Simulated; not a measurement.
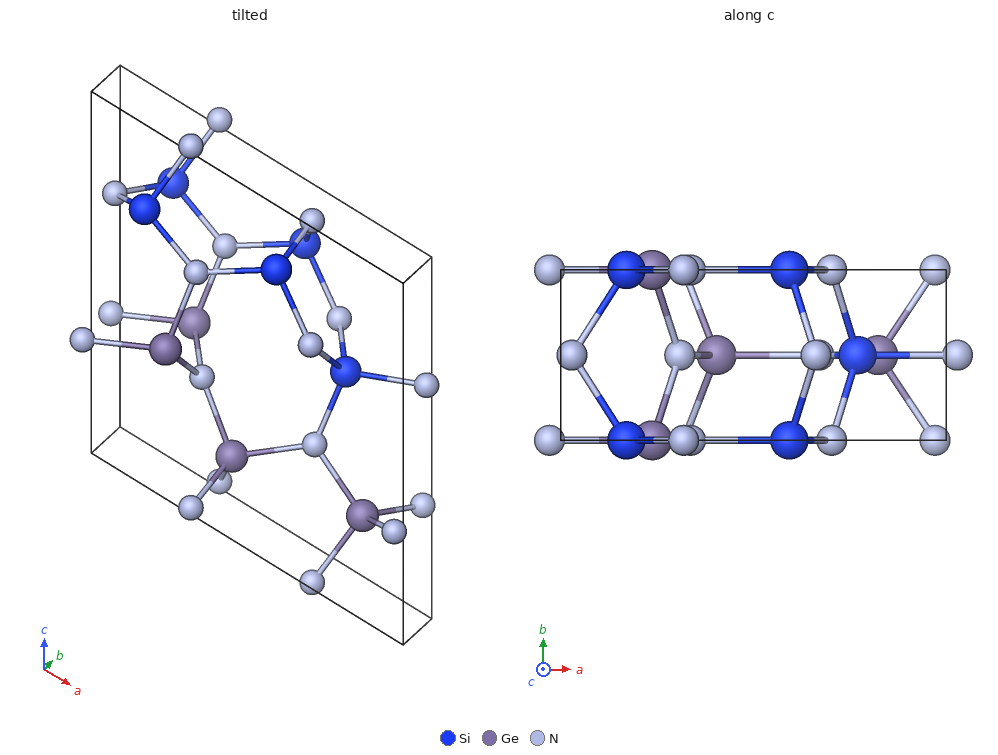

The figure gives a ball-and-stick picture of the atoms, viewed slightly off an axis and along the c axis. The lines enclose the conventional unit cell; boundary atoms appear with their images.

Si3Ge3N8, space group Pm (No. 6), a = 7.809 Å, b = 2.992 Å, c = 7.835 Å, α = 90.00°, β = 119.88°, γ = 90.00°. Its origin is a structure type filled with these elements by a generator (whether the compound takes this form wasn't checked). Earlier steps of the study may have refined or changed the cell and positions. It went into a calculation with the program.

This one geometry was computed with an electronic-structure code (DFT, plane waves, PAW) at five levels of theory: r2SCAN, PBE0, PBE, HSE06 and PBE with spin-orbit coupling. It was relaxed beforehand with r2SCAN.

Which level gives the highest pressure at this volume, and what does that say about its equilibrium volume?

Highest: PBE (6.1 GPa) and PBE with spin-orbit coupling (6.1 GPa), which points to the largest equilibrium volume. Lowest, with the smallest volume: PBE0 (-0.8 GPa) and HSE06 (-0.6 GPa). Levels within 0.5 GPa of each other can't be told apart.

How does the band gap change with the level of theory?

PBE: a gap of 3.38 eV, indirect; PBE with spin-orbit coupling: a gap of 3.38 eV, indirect; r2SCAN: a gap of 3.90 eV, indirect; HSE06: a gap of 4.91 eV, indirect; PBE0: a gap of 5.66 eV, indirect.

Collect the results in a table.

| level | cutoff (eV) | k-mesh of the run's cell | gap (eV) | pressure (GPa) |
| --- | --- | --- | --- | --- |
| r2SCAN | 500 | 4×8×4 | 3.90 | 0.0 |
| PBE0 | 420 | 2×6×2 | 5.66 | -0.8 |
| PBE | 420 | 4×8×4 | 3.38 | 6.1 |
| HSE06 | 420 | 2×6×2 | 4.91 | -0.6 |
| PBE with spin-orbit coupling | 420 | 4×8×4 | 3.38 | 6.1 |

Gaps are taken on the k-mesh, the band path or extra points of each run.

Time and hardware: 5 timed runs behind this (inputs of 14 atoms) took 18 s to 2.4 min of wall time each (median 53 s), on one NVIDIA H100 GPU, with 2 threads of AMD EPYC 7R13 (Zen 3). For example: PBE band structure, 18 s; r2SCAN single point, 29 s; HSE06 single point, 2 min; PBE0 single point, 2.4 min. This isn't a like-for-like benchmark. The hosts were shared, and the program was a development build.
